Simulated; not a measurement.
# Molecular dynamics, with input and output: Si₂H₅Cl (part 1 of 2)

System: Si₂H₅Cl.
Method: RKS PBE/def2-SVP.

One setting was made poor on purpose. It belongs to a series of runs on one base structure; here: dynamics from the start. Figures and captions count atoms from 1; the log counts them from 0 in places.

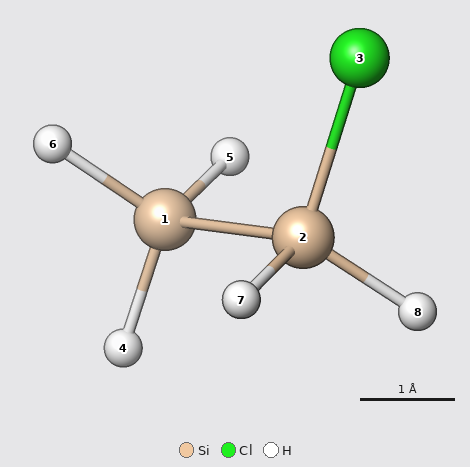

Figure 1. The structure as given in the input (ball-and-stick view, seen at a tilt; atoms are numbered from 1 in the order of the input). Bond lengths as drawn: Cl–Si 2.09 Å, H–Si 1.50 to 1.51 Å and Si–Si 2.35 Å.

**Input file**
```yaml
crystal:
  periodic: [false, false, false]
  atoms:
    - { symbol: Si, position_ang: [-0.705743, 0.886121, -0.390053] }
    - { symbol: Si, position_ang: [0.582855, -0.945244, 0.330747] }
    - { symbol: Cl, position_ang: [2.465376, -0.245574, 0.919415] }
    - { symbol: H, position_ang: [-2.067363, 0.401261, -0.816939] }
    - { symbol: H, position_ang: [-0.033265, 1.55565, -1.556396] }
    - { symbol: H, position_ang: [-0.863603, 1.876752, 0.729948] }
    - { symbol: H, position_ang: [-0.056699, -1.638501, 1.502425] }
    - { symbol: H, position_ang: [0.770543, -1.947565, -0.774948] }
basis:
  gaussian: { orbitals: def2-SVP }
hamiltonian:
  xc: pbe
md:
  timestep: 4.0
  n_steps: 40
  ensemble: nve
  temperature: 100.0
  initial_velocities: maxwell_boltzmann
  seed: 487139
```

Run on 1 thread of Intel Xeon @ 2.50GHz (Skylake/Cascade Lake), 16 GiB of memory available, shared host.

Launched with:
```bash
dft run input.yaml --threads 1 --pin off --max-ram 2048MiB --backend cpu --events-out ev --progress --plain --runs-dir out
```

**What the program printed**
```
Engine: dft, x86_64-unknown-linux-gnu
Functional definition: PBE
  parameter kappa = 0.804
  parameter beta = 0.06672455060314922
  exchange = pbe_x(kappa = kappa, mu = beta*pi^2/3)
  correlation = pbe_c(beta = beta)
877 factors; their error is unknown
mean field evaluation 1: about -28336.8904 eV, gradient 1.4e1 eV
mean field evaluation 2: about -28337.5440 eV, gradient 7.4e0 eV
mean field evaluation 4: about -28337.7474 eV, gradient 6.0e-1 eV
mean field evaluation 8: about -28337.6711 eV, gradient 1.1e-1 eV
mean field evaluation 16: about -28337.6712 eV, gradient 8.8e-6 eV
mean field -28337.67115155 eV, -1041.3902068561 hartree, gradient 8.8e-6 eV, S^2 0.000000; 0 other end points of the search recorded, 0 dependent functions left out
the calculation of the forces begins
reference -28337.67118506 eV, -1041.3902080874 hartree; 25, 25 occupied and 54, 54 virtual orbitals, 877 factors
md step     0: t =     0.00 fs  T =   100.0 K  F+E_penalty+E_count = -28337.67115155 eV  E_kin = 0.077556 eV  conserved = -28337.59359555 eV  (24 SCF iters)
these checks for a lower state are left out or cut short: starts, cluster_reference, orbital_swaps, neighbouring_geometries, increment
877 factors; their error is unknown
mean field -28337.58915546 eV, -1041.3871935555 hartree, gradient 7.7e-6 eV, S^2 0.000000; 0 other end points of the search recorded, 0 dependent functions left out
[... from here on the field's lines of each further geometry are left out, up to the last ...]
md step     1: t =     4.00 fs  T =    52.1 K  F+E_penalty+E_count = -28337.58915546 eV  E_kin = 0.040411 eV  conserved = -28337.54874436 eV  (25 SCF iters)
md step     2: t =     8.00 fs  T =    40.8 K  F+E_penalty+E_count = -28337.60276678 eV  E_kin = 0.031657 eV  conserved = -28337.57110938 eV  (26 SCF iters)
md step     3: t =    12.00 fs  T =    31.8 K  F+E_penalty+E_count = -28337.58965937 eV  E_kin = 0.024636 eV  conserved = -28337.56502357 eV  (26 SCF iters)
md step     4: t =    16.00 fs  T =    31.0 K  F+E_penalty+E_count = -28337.55171207 eV  E_kin = 0.024067 eV  conserved = -28337.52764544 eV  (26 SCF iters)
md step     5: t =    20.00 fs  T =    84.2 K  F+E_penalty+E_count = -28337.63242820 eV  E_kin = 0.065268 eV  conserved = -28337.56715998 eV  (26 SCF iters)
md step     6: t =    24.00 fs  T =    62.1 K  F+E_penalty+E_count = -28337.56979176 eV  E_kin = 0.048147 eV  conserved = -28337.52164442 eV  (26 SCF iters)
md step     7: t =    28.00 fs  T =    49.5 K  F+E_penalty+E_count = -28337.56059084 eV  E_kin = 0.038413 eV  conserved = -28337.52217828 eV  (25 SCF iters)
md step     8: t =    32.00 fs  T =    66.5 K  F+E_penalty+E_count = -28337.60371012 eV  E_kin = 0.051541 eV  conserved = -28337.55216905 eV  (26 SCF iters)
md step     9: t =    36.00 fs  T =    46.7 K  F+E_penalty+E_count = -28337.54738277 eV  E_kin = 0.036226 eV  conserved = -28337.51115716 eV  (26 SCF iters)
md step    10: t =    40.00 fs  T =    78.5 K  F+E_penalty+E_count = -28337.61674627 eV  E_kin = 0.060850 eV  conserved = -28337.55589670 eV  (25 SCF iters)
md step    11: t =    44.00 fs  T =    61.0 K  F+E_penalty+E_count = -28337.60332431 eV  E_kin = 0.047332 eV  conserved = -28337.55599243 eV  (26 SCF iters)
md step    12: t =    48.00 fs  T =    33.8 K  F+E_penalty+E_count = -28337.56829071 eV  E_kin = 0.026195 eV  conserved = -28337.54209579 eV  (25 SCF iters)
md step    13: t =    52.00 fs  T =    53.1 K  F+E_penalty+E_count = -28337.62423464 eV  E_kin = 0.041155 eV  conserved = -28337.58307998 eV  (26 SCF iters)
md step    14: t =    56.00 fs  T =    41.0 K  F+E_penalty+E_count = -28337.58539963 eV  E_kin = 0.031773 eV  conserved = -28337.55362631 eV  (26 SCF iters)
md step    15: t =    60.00 fs  T =    56.7 K  F+E_penalty+E_count = -28337.60947848 eV  E_kin = 0.043965 eV  conserved = -28337.56551395 eV  (25 SCF iters)
md step    16: t =    64.00 fs  T =    61.1 K  F+E_penalty+E_count = -28337.61648956 eV  E_kin = 0.047408 eV  conserved = -28337.56908146 eV  (26 SCF iters)
md step    17: t =    68.00 fs  T =    39.4 K  F+E_penalty+E_count = -28337.56279196 eV  E_kin = 0.030561 eV  conserved = -28337.53223124 eV  (26 SCF iters)
md step    18: t =    72.00 fs  T =    68.5 K  F+E_penalty+E_count = -28337.60991423 eV  E_kin = 0.053159 eV  conserved = -28337.55675481 eV  (25 SCF iters)
md step    19: t =    76.00 fs  T =    64.2 K  F+E_penalty+E_count = -28337.58137990 eV  E_kin = 0.049807 eV  conserved = -28337.53157318 eV  (26 SCF iters)
md step    20: t =    80.00 fs  T =    56.0 K  F+E_penalty+E_count = -28337.56543657 eV  E_kin = 0.043412 eV  conserved = -28337.52202471 eV  (26 SCF iters)
md step    21: t =    84.00 fs  T =    63.9 K  F+E_penalty+E_count = -28337.59781782 eV  E_kin = 0.049554 eV  conserved = -28337.54826346 eV  (26 SCF iters)
md step    22: t =    88.00 fs  T =    40.0 K  F+E_penalty+E_count = -28337.54974406 eV  E_kin = 0.030991 eV  conserved = -28337.51875302 eV  (26 SCF iters)
md step    23: t =    92.00 fs  T =    56.3 K  F+E_penalty+E_count = -28337.58296765 eV  E_kin = 0.043670 eV  conserved = -28337.53929746 eV  (26 SCF iters)
md step    24: t =    96.00 fs  T =    72.8 K  F+E_penalty+E_count = -28337.61417503 eV  E_kin = 0.056469 eV  conserved = -28337.55770568 eV  (26 SCF iters)
md step    25: t =   100.00 fs  T =    56.6 K  F+E_penalty+E_count = -28337.58355559 eV  E_kin = 0.043917 eV  conserved = -28337.53963817 eV  (25 SCF iters)
md step    26: t =   104.00 fs  T =    56.4 K  F+E_penalty+E_count = -28337.60815175 eV  E_kin = 0.043738 eV  conserved = -28337.56441382 eV  (26 SCF iters)
md step    27: t =   108.00 fs  T =    39.5 K  F+E_penalty+E_count = -28337.59180997 eV  E_kin = 0.030620 eV  conserved = -28337.56119019 eV  (26 SCF iters)
md step    28: t =   112.00 fs  T =    38.4 K  F+E_penalty+E_count = -28337.58469823 eV  E_kin = 0.029803 eV  conserved = -28337.55489546 eV  (26 SCF iters)
md step    29: t =   116.00 fs  T =    62.0 K  F+E_penalty+E_count = -28337.61947427 eV  E_kin = 0.048115 eV  conserved = -28337.57135976 eV  (26 SCF iters)
md step    30: t =   120.00 fs  T =    56.8 K  F+E_penalty+E_count = -28337.59312445 eV  E_kin = 0.044016 eV  conserved = -28337.54910813 eV  (25 SCF iters)
md step    31: t =   124.00 fs  T =    61.3 K  F+E_penalty+E_count = -28337.60325862 eV  E_kin = 0.047559 eV  conserved = -28337.55570008 eV  (26 SCF iters)
md step    32: t =   128.00 fs  T =    58.4 K  F+E_penalty+E_count = -28337.59802993 eV  E_kin = 0.045310 eV  conserved = -28337.55271998 eV  (26 SCF iters)
md step    33: t =   132.00 fs  T =    44.0 K  F+E_penalty+E_count = -28337.56288147 eV  E_kin = 0.034099 eV  conserved = -28337.52878211 eV  (26 SCF iters)
md step    34: t =   136.00 fs  T =    61.4 K  F+E_penalty+E_count = -28337.59776740 eV  E_kin = 0.047600 eV  conserved = -28337.55016725 eV  (26 SCF iters)
md step    35: t =   140.00 fs  T =    57.3 K  F+E_penalty+E_count = -28337.57973337 eV  E_kin = 0.044446 eV  conserved = -28337.53528724 eV  (26 SCF iters)
md step    36: t =   144.00 fs  T =    48.0 K  F+E_penalty+E_count = -28337.55945134 eV  E_kin = 0.037201 eV  conserved = -28337.52225044 eV  (26 SCF iters)
md step    37: t =   148.00 fs  T =    67.9 K  F+E_penalty+E_count = -28337.60634163 eV  E_kin = 0.052642 eV  conserved = -28337.55369936 eV  (26 SCF iters)
md step    38: t =   152.00 fs  T =    53.5 K  F+E_penalty+E_count = -28337.57465457 eV  E_kin = 0.041529 eV  conserved = -28337.53312523 eV  (24 SCF iters)
md step    39: t =   156.00 fs  T =    52.8 K  F+E_penalty+E_count = -28337.58076312 eV  E_kin = 0.040963 eV  conserved = -28337.53979972 eV  (26 SCF iters)
the calculation of the forces begins
reference -28337.60876997 eV, -1041.3879143753 hartree; 25, 25 occupied and 54, 54 virtual orbitals, 877 factors
877 factors; their error is unknown
mean field -28337.60873632 eV, -1041.3879131386 hartree, gradient 9.0e-6 eV, S^2 0.000000; 1 other end points of the search recorded, 0 dependent functions left out
the calculation of the forces begins
reference -28337.60876997 eV, -1041.3879143753 hartree; 25, 25 occupied and 54, 54 virtual orbitals, 877 factors
md step    40: t =   160.00 fs  T =    57.0 K  F+E_penalty+E_count = -28337.60873632 eV  E_kin = 0.044200 eV  conserved = -28337.56453599 eV  (25 SCF iters)
```

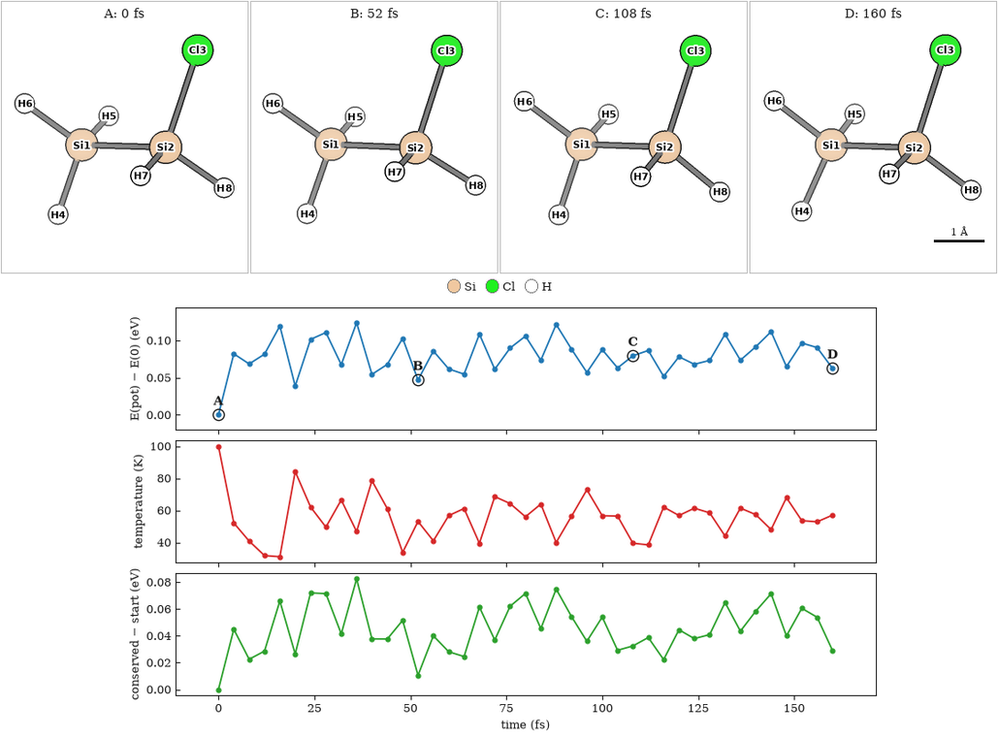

Figure 2. Frames of the molecular dynamics (ball-and-stick, seen at a tilt) above the curves, on which the letters mark them. The trajectory kept here has 41 frames over 160 fs. The temperature starts at 100 K, ranges from 31 to 100 K and averages 55 K over the second half. The potential energy ends 0.062 eV above its first value. The conserved quantity stays within 0.082 eV. After an unweighted best fit of the last frame on the first, the root-mean-square displacement is 0.06 Å, and H4 has moved furthest (0.12 Å).

```
Total energy: -28337.60876997 eV, -1041.3879143753 hartree
Atom 0 at    -0.690206     0.875522    -0.390510 Å, force    -0.322507     0.871719     0.582133 eV/Å
Atom 1 at     0.580889    -0.957648     0.333943 Å, force    -0.251257    -0.360839     0.157873 eV/Å
Atom 2 at     2.454587    -0.233501     0.914732 Å, force     0.016029    -0.011823    -0.088524 eV/Å
Atom 3 at    -2.098291     0.562226    -0.850212 Å, force     0.134603    -0.170746     0.104511 eV/Å
Atom 4 at    -0.037373     1.619886    -1.523557 Å, force     0.141846    -0.103531     0.004084 eV/Å
Atom 5 at    -0.801539     1.868499     0.800016 Å, force     0.043748    -0.463846    -0.537231 eV/Å
Atom 6 at    -0.021470    -1.650563     1.565295 Å, force     0.132845     0.196352    -0.489258 eV/Å
Atom 7 at     0.709595    -1.936131    -0.819073 Å, force     0.104694     0.042714     0.266412 eV/Å
Dipole moment:    -0.209200    -0.114136    -0.082570 e Å
```

**Trajectory as extended XYZ (Å, eV, eV/Å), 41 frames, from step=0 to step=40**
```
8
Properties=species:S:1:pos:R:3:forces:R:3 step=0 time_fs=0.0 energy=-28337.67115 temperature=100.0
Si   -0.7057    0.8861   -0.3901   -0.0130  -0.0117  -0.0050
Si    0.5829   -0.9452    0.3307   -0.0118  -0.0043  -0.0041
Cl    2.4654   -0.2456    0.9194    0.0075   0.0076   0.0020
H    -2.0674    0.4013   -0.8169    0.0010   0.0100  -0.0005
H    -0.0333    1.5556   -1.5564    0.0054   0.0028  -0.0023
H    -0.8636    1.8768    0.7299    0.0032   0.0021   0.0060
H    -0.0567   -1.6385    1.5024    0.0034  -0.0021   0.0024
H     0.7705   -1.9476   -0.7749    0.0043  -0.0044   0.0016
8
Properties=species:S:1:pos:R:3:forces:R:3 step=1 time_fs=4.0 energy=-28337.58916 temperature=52.1
Si   -0.6998    0.8796   -0.3897   -0.8506   0.2246   1.1082
Si    0.5730   -0.9387    0.3237    0.2195  -0.6747   0.6243
Cl    2.4676   -0.2453    0.9216   -0.0953   0.0333  -0.1201
H    -2.0724    0.4073   -0.8380    0.1606   0.0416   0.1192
H    -0.0672    1.5304   -1.5261    0.4752   0.4099  -0.6958
H    -0.8638    1.9079    0.7665    0.0832  -0.5381  -0.5732
H     0.0043   -1.6503    1.5816    0.1056   0.3140  -0.7009
H     0.7789   -1.9559   -0.7917   -0.0982   0.1894   0.2384
8
Properties=species:S:1:pos:R:3:forces:R:3 step=2 time_fs=8.0 energy=-28337.60277 temperature=40.8
Si   -0.6986    0.8742   -0.3832    0.1515   0.4384  -0.9996
Si    0.5644   -0.9359    0.3201    0.8518  -0.0390   0.2868
Cl    2.4695   -0.2449    0.9232   -0.1604   0.0572  -0.2009
H    -2.0528    0.4198   -0.8409   -0.1257  -0.0671   0.0227
H    -0.0283    1.5679   -1.6024   -0.2351  -0.3628   0.6325
H    -0.8513    1.8567    0.7152   -0.0315   0.2520   0.2895
H     0.0814   -1.6140    1.5535   -0.3890  -0.1601   0.0861
H     0.7723   -1.9353   -0.7720   -0.0616  -0.1186  -0.1171
8
Properties=species:S:1:pos:R:3:forces:R:3 step=3 time_fs=12.0 energy=-28337.58966 temperature=31.8
Si   -0.6966    0.8713   -0.3822    0.0186   0.2239  -0.9608
Si    0.5605   -0.9333    0.3181    1.0590   0.1118   0.0780
Cl    2.4706   -0.2442    0.9240   -0.2038   0.0466  -0.2417
H    -2.0525    0.4219   -0.8402   -0.1232  -0.0701   0.0199
H    -0.0255    1.5498   -1.5818   -0.1164  -0.2205   0.3854
H    -0.8437    1.8440    0.7083   -0.0616   0.4196   0.4728
H     0.0990   -1.6022    1.5385   -0.5432  -0.3467   0.4265
H     0.7562   -1.9329   -0.7702   -0.0294  -0.1646  -0.1801
8
Properties=species:S:1:pos:R:3:forces:R:3 step=4 time_fs=16.0 energy=-28337.55171 temperature=31.0
Si   -0.6944    0.8696   -0.3865   -1.1054   0.3138   1.3425
Si    0.5623   -0.9301    0.3165    0.5167  -0.8953   0.8489
Cl    2.4709   -0.2434    0.9237   -0.2473  -0.0099  -0.2394
H    -2.0710    0.4133   -0.8366    0.1637   0.0357   0.1049
H    -0.0405    1.4980   -1.5022    0.6153   0.5787  -0.9833
H    -0.8454    1.8957    0.7738    0.0652  -0.5259  -0.5895
H     0.0334   -1.6435    1.5889    0.0236   0.3085  -0.7062
H     0.7356   -1.9556   -0.7960   -0.0317   0.1944   0.2222
8
Properties=species:S:1:pos:R:3:forces:R:3 step=5 time_fs=20.0 energy=-28337.63243 temperature=84.2
Si   -0.6983    0.8696   -0.3834    0.1802   0.7458  -0.4417
Si    0.5671   -0.9318    0.3196    0.3258  -0.5326   0.4971
Cl    2.4700   -0.2426    0.9224   -0.2452  -0.0687  -0.1744
H    -2.0645    0.4102   -0.8168   -0.0044   0.0070  -0.0277
H     0.0388    1.5348   -1.5732   -0.3828  -0.2664   0.5214
H    -0.8372    1.8667    0.7490    0.0056  -0.1006  -0.1690
H    -0.0286   -1.6375    1.5311    0.0478   0.1446  -0.2739
H     0.7101   -1.9486   -0.7878    0.0730   0.0710   0.0682
8
Properties=species:S:1:pos:R:3:forces:R:3 step=6 time_fs=24.0 energy=-28337.56979 temperature=62.1
Si   -0.7012    0.8738   -0.3827    0.6492  -0.1802  -1.3192
Si    0.5736   -0.9364    0.3254    0.4190   0.4546  -0.4004
Cl    2.4681   -0.2420    0.9203   -0.1862  -0.1099  -0.0676
H    -2.0586    0.4082   -0.8013   -0.1575  -0.0373  -0.1226
H     0.0594    1.5308   -1.5644   -0.4588  -0.2546   0.4964
H    -0.8281    1.8224    0.6983   -0.1237   0.8005   0.8368
H    -0.0833   -1.6094    1.4313   -0.3343  -0.4471   0.8612
H     0.6959   -1.9307   -0.7691    0.1924  -0.2261  -0.2846
8
Properties=species:S:1:pos:R:3:forces:R:3 step=7 time_fs=28.0 energy=-28337.56059 temperature=49.5
Si   -0.7006    0.8769   -0.3893   -0.6667   0.0366   1.5366
Si    0.5824   -0.9385    0.3291   -0.6108  -0.5004   0.2389
Cl    2.4654   -0.2420    0.9179   -0.0863  -0.1168   0.0345
H    -2.0769    0.4004   -0.8046    0.1442   0.0755  -0.0052
H     0.0098    1.4878   -1.4795    0.4992   0.6320  -1.0446
H    -0.8380    1.9007    0.7758    0.0352  -0.5081  -0.6050
H    -0.1892   -1.6498    1.4634    0.5331   0.2666  -0.2959
H     0.7111   -1.9475   -0.7940    0.1521   0.1147   0.1407
8
Properties=species:S:1:pos:R:3:forces:R:3 step=8 time_fs=32.0 energy=-28337.60371 temperature=66.5
Si   -0.7036    0.8802   -0.3874    0.2854   0.5845   0.1028
Si    0.5878   -0.9434    0.3340   -0.7268  -0.4446  -0.0193
Cl    2.4624   -0.2425    0.9157    0.0150  -0.0767   0.1305
H    -2.0731    0.4042   -0.8086    0.0718   0.0538  -0.0202
H     0.0366    1.5416   -1.5546   -0.3214  -0.1378   0.2963
H    -0.8424    1.9011    0.7606    0.0249  -0.3858  -0.4547
H    -0.2134   -1.6494    1.4502    0.5762   0.2424  -0.2597
H     0.7496   -1.9466   -0.7973    0.0748   0.1641   0.2244
8
Properties=species:S:1:pos:R:3:forces:R:3 step=9 time_fs=36.0 energy=-28337.54738 temperature=46.7
Si   -0.7050    0.8868   -0.3850    0.7988  -0.5123  -1.5755
Si    0.5893   -0.9507    0.3388    0.0339   0.7378  -0.8649
Cl    2.4593   -0.2433    0.9141    0.1178   0.0050   0.2034
H    -2.0582    0.4163   -0.8158   -0.1612  -0.0514  -0.0711
H     0.0142    1.5743   -1.5844   -0.4077  -0.3480   0.5910
H    -0.8431    1.8425    0.6758   -0.1462   0.9067   1.0271
H    -0.1494   -1.6118    1.3973   -0.2767  -0.5070   0.9165
H     0.7995   -1.9207   -0.7663    0.0412  -0.2309  -0.2264
8
Properties=species:S:1:pos:R:3:forces:R:3 step=10 time_fs=40.0 energy=-28337.61675 temperature=78.5
Si   -0.7021    0.8905   -0.3912   -0.4793  -0.0498   1.0492
Si    0.5909   -0.9540    0.3389   -0.4076   0.0215  -0.0266
Cl    2.4568   -0.2441    0.9133    0.2070   0.0964   0.2141
H    -2.0681    0.4205   -0.8338    0.0394   0.0007   0.0740
H    -0.0707    1.5537   -1.5236    0.4487   0.3907  -0.6857
H    -0.8661    1.9227    0.7483    0.0675  -0.4738  -0.4324
H    -0.1278   -1.6519    1.4847    0.2527   0.0944  -0.1706
H     0.8558   -1.9301   -0.7700   -0.1284  -0.0801  -0.0221
8
Properties=species:S:1:pos:R:3:forces:R:3 step=11 time_fs=44.0 energy=-28337.60332 temperature=61.0
Si   -0.7018    0.8940   -0.3917   -0.3401   0.3366   0.4840
Si    0.5903   -0.9571    0.3388   -0.2842  -0.4182   0.1169
Cl    2.4552   -0.2444    0.9134    0.2509   0.1675   0.1852
H    -2.0720    0.4248   -0.8406    0.1110   0.0111   0.1179
H    -0.0868    1.5929   -1.5678    0.1608  -0.0165  -0.0158
H    -0.8788    1.9303    0.7546    0.1144  -0.5646  -0.5256
H    -0.0674   -1.6776    1.5459    0.2779   0.3158  -0.6073
H     0.8923   -1.9517   -0.7770   -0.2906   0.1684   0.2446
8
Properties=species:S:1:pos:R:3:forces:R:3 step=12 time_fs=48.0 energy=-28337.56829 temperature=33.8
Si   -0.7034    0.8993   -0.3895    0.4112  -0.5355  -1.4587
Si    0.5882   -0.9626    0.3394    0.2929   0.4768  -0.4953
Cl    2.4547   -0.2441    0.9144    0.2802   0.2122   0.1260
H    -2.0588    0.4308   -0.8292   -0.1310  -0.0798  -0.0001
H    -0.0783    1.6296   -1.6144   -0.1678  -0.4464   0.6606
H    -0.8740    1.8515    0.6803   -0.0802   0.7551   0.9215
H     0.0354   -1.6548    1.5142   -0.3964  -0.2651   0.3863
H     0.8844   -1.9476   -0.7466   -0.2090  -0.1173  -0.1403
```

The PBE/def2-SVP dynamics run behind this (8 atoms in its input) took 80 s of wall time on one thread of Intel Xeon Platinum 8259CL (Skylake/Cascade Lake). The machine was shared, and the program was a development build.
